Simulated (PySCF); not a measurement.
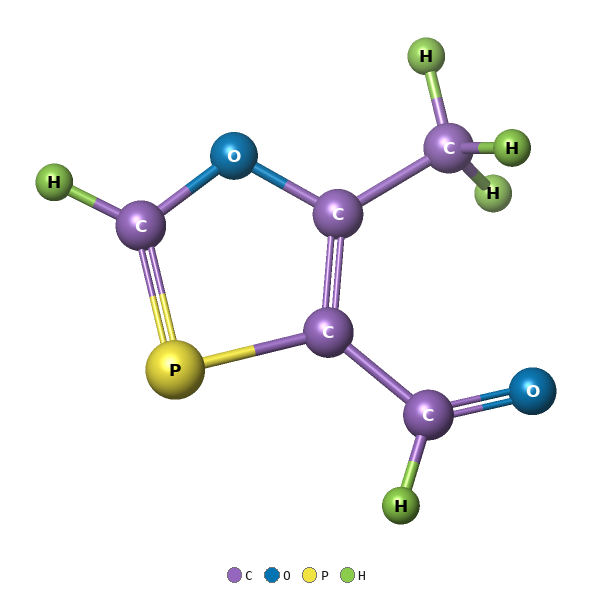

The geometry was computed by an optimisation with GFN2-xTB. No frequency run is at hand to confirm it as a minimum. Properties computed with B3LYP/pcJ-1, gas phase (PySCF 2.14.0).

Predict the main results.

The species is C5H5O2P (`Cc1ocpc1C=O`).
- dipole moment: 2.42 D

The geometry is semi-empirical. Around P such bond lengths and angles can be off by a tenth of an ångström or more and by several degrees, and values that hang on the shape move with them.

The B3LYP/pcJ-1 indirect spin-spin coupling run behind this (13 atoms in its input) needed 55 s on one thread of Arm Neoverse V1, with a peak memory of 1 GiB. The host was shared with other jobs, which can slow a run.
